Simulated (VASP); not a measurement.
**Cu: workfunction calculation (part 1 of 2)**

- system: Cu (slab, 11 atoms in the cell)
- method: Kohn-Sham DFT of a periodic cell, PBE, VASP PAW PBE potentials, recommended, no spin polarisation (VASP 6.6.1)

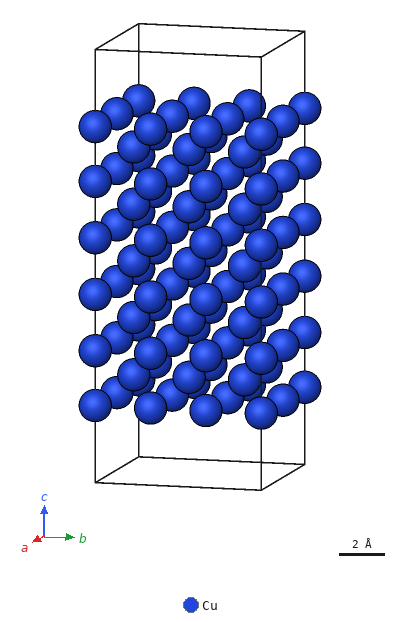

Figure 1. The structure as given in the input (spheres-only view of the 2 × 3 repeat of the cell, with the vacuum cut short, seen slightly off an axis).

**INCAR**
```
SYSTEM = Cu
PREC = Accurate ; ENCUT = 520
EDIFF = 1E-7 ; ISMEAR = 1
SIGMA = 0.2 ; LREAL = .FALSE.
LASPH = .TRUE. ; NELM = 60
ALGO = Fast ; ISIF = 2
LWAVE = .FALSE. ; LCHARG = .TRUE.
GGA = PE ; LVHAR = .TRUE.
LVACPOTAV = .TRUE. ; KPAR = 8
```

**KPOINTS**
```
regular mesh
0
G
  12 18 1
  0 0 0
```

**POSCAR**
```
Cu                                      
1.0
    3.6350000000      0.0000000000      0.0000000000
    0.0000000000      2.5703331496      0.0000000000
    0.0000000000      0.0000000000     27.8516657481
  Cu            
    11
Direct
     0.0000000000000000    0.0000000000000000    0.2728554790258476
     0.5000000000000000    0.5000000000000000    0.3144029914662255
     0.0000000000000000    0.0000000000000000    0.3620904190452994
     0.5000000000000000    0.5000000000000000    0.4077349488444967
     0.0000000000000000    0.0000000000000000    0.4538420831292714
     0.5000000000000000    0.5000000000000000    0.5000000000000000
     0.0000000000000000    0.0000000000000000    0.5461579168707287
     0.5000000000000000    0.5000000000000000    0.5922650511555032
     0.0000000000000000    0.0000000000000000    0.6379095809547005
     0.5000000000000000    0.5000000000000000    0.6855970085337746
     0.0000000000000000    0.0000000000000000    0.7271445209741525
```

Hardware: 8 threads of Intel Xeon @ 2.50GHz (Skylake/Cascade Lake), 160 GiB of memory available, shared host.

Launched with:
```bash
cat potpaw_PBE.64/Cu/POTCAR > POTCAR
mpirun -np 8 vasp_std > vasp.out
```

**OSZICAR**
```
N       E                     dE             d eps       ncg     rms          rms(c)
DAV:   1     0.115936934486E+04    0.11594E+04   -0.52828E+04 10080   0.240E+03
DAV:   2     0.117741309379E+03   -0.10416E+04   -0.10150E+04 10080   0.491E+02
DAV:   3    -0.411710286838E+02   -0.15891E+03   -0.14851E+03 10336   0.236E+02
DAV:   4    -0.482316642317E+02   -0.70606E+01   -0.69454E+01 11224   0.687E+01
DAV:   5    -0.484059329527E+02   -0.17427E+00   -0.17412E+00 11920   0.906E+00    0.244E+01
RMM:   6    -0.425192921731E+02    0.58866E+01   -0.10327E+02 10583   0.103E+02    0.128E+01
RMM:   7    -0.393150911022E+02    0.32042E+01   -0.21170E+01 10584   0.509E+01    0.279E+00
RMM:   8    -0.393872804161E+02   -0.72189E-01   -0.15288E+00 11159   0.731E+00    0.245E+00
RMM:   9    -0.392437809126E+02    0.14350E+00   -0.48576E-01 10863   0.581E+00    0.493E-01
RMM:  10    -0.392449348043E+02   -0.11539E-02   -0.18761E-01 12658   0.236E+00    0.357E-01
RMM:  11    -0.392432888345E+02    0.16460E-02   -0.26685E-02 11194   0.110E+00    0.280E-01
RMM:  12    -0.392414445160E+02    0.18443E-02   -0.11157E-02 11173   0.810E-01    0.116E-01
RMM:  13    -0.392410362981E+02    0.40822E-03   -0.46655E-03 12814   0.351E-01    0.593E-02
RMM:  14    -0.392408182434E+02    0.21805E-03   -0.76813E-04 11711   0.178E-01    0.469E-02
RMM:  15    -0.392407144820E+02    0.10376E-03   -0.40903E-04 11309   0.149E-01    0.278E-02
RMM:  16    -0.392407074451E+02    0.70368E-05   -0.17822E-04 11345   0.927E-02    0.197E-02
RMM:  17    -0.392407708647E+02   -0.63420E-04   -0.17516E-04 11689   0.776E-02    0.212E-02
RMM:  18    -0.392407862527E+02   -0.15388E-04   -0.41503E-05 11632   0.431E-02    0.119E-02
RMM:  19    -0.392408186230E+02   -0.32370E-04   -0.23295E-05 11410   0.312E-02    0.513E-03
RMM:  20    -0.392408493287E+02   -0.30706E-04   -0.11723E-05 11854   0.173E-02    0.441E-03
RMM:  21    -0.392408744551E+02   -0.25126E-04   -0.39956E-06 12212   0.107E-02    0.388E-03
RMM:  22    -0.392408886756E+02   -0.14220E-04   -0.52997E-06 11675   0.141E-02    0.207E-03
RMM:  23    -0.392408962595E+02   -0.75839E-05   -0.55094E-07  8681   0.457E-03    0.147E-03
RMM:  24    -0.392409131862E+02   -0.16927E-04   -0.12958E-06 11075   0.789E-03    0.143E-03
RMM:  25    -0.392409198572E+02   -0.66710E-05   -0.32974E-07  7389   0.267E-03    0.840E-04
RMM:  26    -0.392409213097E+02   -0.14525E-05   -0.11742E-07  6843   0.204E-03    0.248E-04
RMM:  27    -0.392409221505E+02   -0.84080E-06   -0.55386E-08  6615   0.131E-03    0.171E-04
RMM:  28    -0.392409222974E+02   -0.14695E-06   -0.16989E-08  6284   0.108E-03    0.122E-04
RMM:  29    -0.392409223695E+02   -0.72052E-07   -0.62026E-09  6027   0.589E-04
   1 F= -.39240922E+02 E0= -.39243734E+02  d E =0.843342E-02
```

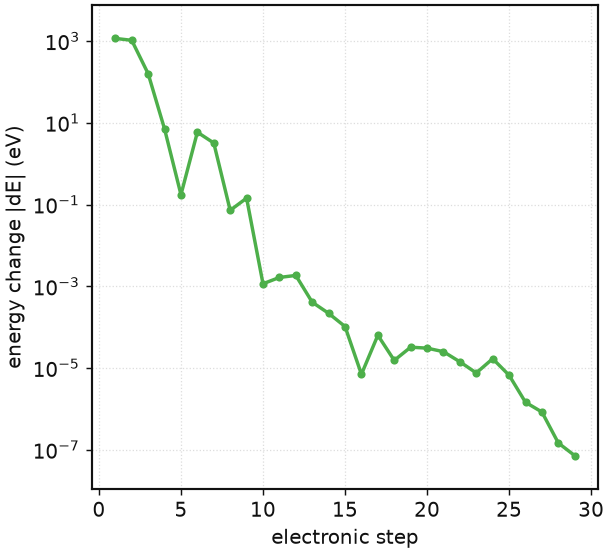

Figure 2. Convergence of the self-consistent field: energy change |dE| against the electronic step. It takes 29 electronic steps. The density is held fixed in the first few steps, and dE rises again when its update begins.

**Parts of OUTCAR**
```
SYSTEM = Cu
   PREC = Accurate
   ENCUT = 520
   EDIFF = 1E-7
   ISMEAR = 1
   LREAL = .FALSE.
   LASPH = .TRUE.
   NELM = 60
   ISIF = 2
   GGA = PE

 ion  position               nearest neighbor table
   1  0.000  0.000  0.273-   3 2.49   2 2.51   2 2.51   2 2.51   2 2.51
   2  0.500  0.500  0.314-   1 2.51   1 2.51   1 2.51   1 2.51   3 2.59   3 2.59   3 2.59   3 2.59
                             4 2.60
   3  0.000  0.000  0.362-   1 2.49   5 2.56   4 2.56   4 2.56   4 2.56   4 2.56   2 2.59   2 2.59
                             2 2.59   2 2.59
   4  0.500  0.500  0.408-   3 2.56   3 2.56   3 2.56   3 2.56   6 2.57   5 2.57   5 2.57   5 2.57
                             5 2.57   2 2.60
   5  0.000  0.000  0.454-   3 2.56   4 2.57   4 2.57   4 2.57   4 2.57   6 2.57   6 2.57   6 2.57
                             6 2.57   7 2.57
   6  0.500  0.500  0.500-   4 2.57   8 2.57   7 2.57   5 2.57   5 2.57   7 2.57   5 2.57   7 2.57
                             5 2.57   7 2.57
   7  0.000  0.000  0.546-   9 2.56   8 2.57   8 2.57   8 2.57   8 2.57   6 2.57   6 2.57   6 2.57
                             6 2.57   5 2.57
   8  0.500  0.500  0.592-   9 2.56   9 2.56   9 2.56   9 2.56   6 2.57   7 2.57   7 2.57   7 2.57
                             7 2.57  10 2.60
   9  0.000  0.000  0.638-  11 2.49   7 2.56   8 2.56   8 2.56   8 2.56   8 2.56  10 2.59  10 2.59
                            10 2.59  10 2.59
  10  0.500  0.500  0.686-  11 2.51  11 2.51  11 2.51  11 2.51   9 2.59   9 2.59   9 2.59   9 2.59
                             8 2.60
  11  0.000  0.000  0.727-   9 2.49  10 2.51  10 2.51  10 2.51  10 2.51

  LATTYP: Found a simple orthorhombic cell.
 ALAT       =     2.5703331496
 B/A-ratio  =     1.4142135624
 C/A-ratio  =    10.8358193771

  Lattice vectors:

 A1 = (   0.0000000000,  -2.5703331496,   0.0000000000)
 A2 = (   3.6350000000,   0.0000000000,   0.0000000000)
 A3 = (   0.0000000000,   0.0000000000,  27.8516657481)

Analysis of symmetry for initial positions (statically):
=====================================================================
 Subroutine PRICEL returns:
 Original cell was already a primitive cell.

 Routine SETGRP: Setting up the symmetry group for a
 simple orthorhombic supercell.

 Subroutine GETGRP returns: Found  8 space group operations
 (whereof  8 operations were pure point group operations)
 out of a pool of  8 trial point group operations.

The static configuration has the point symmetry D_2h.

Analysis of symmetry for dynamics (positions and initial velocities):
=====================================================================
 Subroutine PRICEL returns:
 Original cell was already a primitive cell.

 Routine SETGRP: Setting up the symmetry group for a
 simple orthorhombic supercell.

 Subroutine GETGRP returns: Found  8 space group operations
 (whereof  8 operations were pure point group operations)
 out of a pool of  8 trial point group operations.

The dynamic configuration has the point symmetry D_2h.

 Subroutine INISYM returns: Found  8 space group operations
 (whereof  8 operations are pure point group operations),
 and found     1 'primitive' translations

----------------------------------------------------------------------------------------

                                     Primitive cell

  volume of cell :     260.2226

  direct lattice vectors                    reciprocal lattice vectors
     3.635000000  0.000000000  0.000000000     0.275103164  0.000000000  0.000000000
     0.000000000  2.570333150  0.000000000     0.000000000  0.389054625  0.000000000
     0.000000000  0.000000000 27.851665748     0.000000000  0.000000000  0.035904495

  length of vectors
     3.635000000  2.570333150 27.851665748     0.275103164  0.389054625  0.035904495

  position of ions in fractional coordinates (direct lattice)
     0.000000000  0.000000000  0.272855479
     0.500000000  0.500000000  0.314402991
     0.000000000  0.000000000  0.362090419
     0.500000000  0.500000000  0.407734949
     0.000000000  0.000000000  0.453842083
     0.500000000  0.500000000  0.500000000
     0.000000000  0.000000000  0.546157917
     0.500000000  0.500000000  0.592265051
     0.000000000  0.000000000  0.637909581
     0.500000000  0.500000000  0.685597009
     0.000000000  0.000000000  0.727144521

  ion indices of the primitive-cell ions
   primitive index   ion index
                 1           1
                 2           2
                 3           3
                 4           4
                 5           5
                 6           6
                 7           7
                 8           8
                 9           9
                10          10
                11          11

----------------------------------------------------------------------------------------

 KPOINTS: regular mesh

Automatic generation of k-mesh.
 Grid dimensions read from file:
 generate k-points for:   12   18    1

 Generating k-lattice:

  Cartesian coordinates                     Fractional coordinates (reciprocal lattice)
     0.022925264  0.000000000  0.000000000     0.083333333  0.000000000  0.000000000
     0.000000000  0.021614146  0.000000000     0.000000000  0.055555556  0.000000000
     0.000000000  0.000000000  0.035904495     0.000000000  0.000000000  1.000000000

  Length of vectors
     0.022925264  0.021614146  0.035904495

  Shift w.r.t. Gamma in fractional coordinates (k-lattice)
     0.000000000  0.000000000  0.000000000

 Subroutine IBZKPT returns following result:
 ===========================================

 Found     70 irreducible k-points:

 Following reciprocal coordinates:
            Coordinates               Weight
  0.000000  0.000000  0.000000      1.000000
  0.083333  0.000000  0.000000      2.000000
  0.166667  0.000000  0.000000      2.000000
  0.250000  0.000000  0.000000      2.000000
  0.333333  0.000000  0.000000      2.000000
  0.416667  0.000000  0.000000      2.000000
  0.500000  0.000000  0.000000      1.000000
  0.000000  0.055556  0.000000      2.000000
  0.083333  0.055556  0.000000      4.000000
  0.166667  0.055556  0.000000      4.000000
  0.250000  0.055556  0.000000      4.000000
  0.333333  0.055556  0.000000      4.000000
  0.416667  0.055556  0.000000      4.000000
  0.500000  0.055556  0.000000      2.000000
  0.000000  0.111111  0.000000      2.000000
  0.083333  0.111111  0.000000      4.000000
  0.166667  0.111111  0.000000      4.000000
  0.250000  0.111111  0.000000      4.000000
  0.333333  0.111111  0.000000      4.000000
  0.416667  0.111111  0.000000      4.000000
  0.500000  0.111111  0.000000      2.000000
  0.000000  0.166667  0.000000      2.000000
  0.083333  0.166667  0.000000      4.000000
  0.166667  0.166667  0.000000      4.000000
 [... further k-points ...]
   k-points           NKPTS =     70   k-points in BZ     NKDIM =     70   number of bands    NBANDS=     72
   number of dos      NEDOS =    301   number of ions     NIONS =     11
   total plane-waves  NPLWV = 117600
   dimension x,y,z NGX =    28 NGY =   20 NGZ =  210
   dimension x,y,z NGXF=    56 NGYF=   40 NGZF=  420
   ions per type =              11
   NGX,Y,Z   is equivalent  to a cutoff of  12.81, 12.94, 12.53 a.u.
   NGXF,Y,Z  is equivalent  to a cutoff of  25.61, 25.87, 25.07 a.u.
 SYSTEM =  Cu
   PREC   = accura    normal or accurate (medium, high low for compatibility)
   ISTART =      0    job   : 0-new  1-cont  2-samecut
   ICHARG =      2    charge: 1-file 2-atom 10-const
   ISPIN  =      1    spin polarized calculation?
   LNONCOLLINEAR =      F non collinear calculations
   LSORBIT =      F    spin-orbit coupling
   LASPH  =      T    aspherical Exc in radial PAW
   ENCUT  =  520.0 eV  38.22 Ry    6.18 a.u.   6.76  4.78 51.79*2*pi/ulx,y,z
   NELM   =     60;   NELMIN=  2; NELMDL= -5     # of ELM steps
   EDIFF  = 0.1E-06   stopping-criterion for ELM
   LREAL  =      F    real-space projection
   EDIFFG = 0.1E-05   stopping-criterion for IOM
   NSW    =      0    number of steps for IOM
   IBRION =     -1    ionic relax: 0-MD 1-quasi-New 2-CG
   NFREE  =      0    steps in history (QN), initial steepest desc. (CG)
   ISIF   =      2    stress and relaxation
   ISYM   =      2    0-nonsym 1-usesym 2-fastsym
   POTIM  = 0.5000    time-step for ionic-motion
   TEBEG  =    0.0;   TEEND  =   0.0 temperature during run
   PSTRESS=    0.0 pullay stress
   NELECT =     121.0000    total number of electrons
   NUPDOWN=      -1.0000    fix difference up-down
   EMIN   =  10.00;   EMAX   =-10.00  energy-range for DOS
   EFERMI =   0.00;   METHOD = LEGACY
   ISMEAR =     1;   SIGMA  =   0.20  broadening in eV -4-tet -1-fermi 0-gaus
   EFERMI_NEDOS =   21; number of points for ismear=-14 and -15
   IALGO  =     68    algorithm
   IMIX   =      4    mixing-type and parameters
     AMIX     =   0.40;   BMIX     =  1.00
     AMIX_MAG =   1.60;   BMIX_MAG =  1.00
  volume/ion in A,a.u.               =      23.66       159.64
  Fermi-wavevector in a.u.,A,eV,Ry     =   1.268299  2.396737 21.886088  1.608582
  Thomas-Fermi vector in A             =   2.401401
   LORBIT       =      0    0 simple, 1 ext, 2 COOP (PROOUT), +10 PAW based schemes
   GGA     = PE    functional components
   LHFCALC =     F    Hartree Fock is set to
   AEXX    =    0.0000 exact exchange contribution
   IVDW    =     0    specifies the selected vdW correction
   LEPSILON=     F    determine dielectric tensor
   LRPA    =     F    only Hartree local field effects (RPA)
 non-spin polarized calculation
 RMM-DIIS sequential band-by-band and
 Methfessel and Paxton  Order N= 1 SIGMA  =   0.20
  energy-cutoff  :      520.00
  volume of cell :      260.22
 maximum number of plane-waves:      7055
 NGX is ok and might be reduce to    28
   NGX = 13   NGY =  9   NGZ =103

 number of electron     120.9999903 magnetization

 Free energy of the ion-electron system (eV)
  ---------------------------------------------------
  ext. energy  EPLUGINS =         0.00000000
  ---------------------------------------------------
  free energy    TOTEN  =       -39.24092237 eV

  energy without entropy =      -39.24935579  energy(sigma->0) =      -39.24373351

 E-fermi :   1.6595     XC(G=0):  -7.0893     alpha+bet : -6.7019

 val. band max:        1.6580926942   @ k =   0.4167   0.4444   0.0000
 cond. band min:       1.6830319257   @ k =   0.5000   0.1111   0.0000
 fundamental gap:      0.0249392315
 Fermi energy:         1.6595005842

 k-point     1 :       0.0000    0.0000    0.0000
  band No.  band energies     occupation
      1      -7.4112      2.00000
      2      -6.8993      2.00000
      3      -6.0752      2.00000
      4      -5.0223      2.00000
      5      -3.8549      2.00000
      6      -3.0572      2.00000
      7      -2.8878      2.00000
      8      -2.7850      2.00000
      9      -2.6398      2.00000
     10      -2.5434      2.00000
     11      -2.4759      2.00000
     12      -2.3792      2.00000
     13      -2.2735      2.00000
     14      -2.0637      2.00000
     15      -1.8764      2.00000
     16      -1.7843      2.00000
     17      -1.7837      2.00000
     18      -1.7282      2.00000
     19      -1.6443      2.00000
     20      -1.6089      2.00000
     21      -1.4949      2.00000
     22      -1.4260      2.00000
     23      -1.4146      2.00000
     24      -1.3049      2.00000
     25      -1.2992      2.00000
     26      -1.2653      2.00000
     27      -1.2617      2.00000
     28      -1.2101      2.00000
     29      -1.2022      2.00000
     30      -1.0530      2.00000
     31      -1.0466      2.00000
     32      -0.9793      2.00000
     33      -0.9718      2.00000
     34      -0.8817      2.00000
     35      -0.8380      2.00000
     36      -0.8217      2.00000
     37      -0.7220      2.00000
     38      -0.7205      2.00000
     39      -0.6898      2.00000
     40      -0.6743      2.00000
     41      -0.5873      2.00000
     42      -0.5807      2.00000
     43      -0.5172      2.00000
     44      -0.4800      2.00000
     45      -0.4696      2.00000
     46      -0.4424      2.00000
     47      -0.3751      2.00000
     48      -0.3441      2.00000
     49      -0.2358      2.00000
     50      -0.2236      2.00000
     51      -0.1676      2.00000
     52      -0.1572      2.00000
     53      -0.0302      2.00000
     54       0.0159      2.00000
     55       0.0488      2.00000
     56       0.0737      2.00000
     57       0.1056      2.00000
     58       0.2055      2.00000
     59       0.2530      2.00000
     60       0.2560      2.00000
     61       0.8072      2.00000
     62       1.7994      0.08044
```

The VASP run behind this needed 7.7 min of wall time on 8 MPI ranks of Intel Xeon Platinum 8175M (Skylake/Cascade Lake). The machine was shared with other jobs.
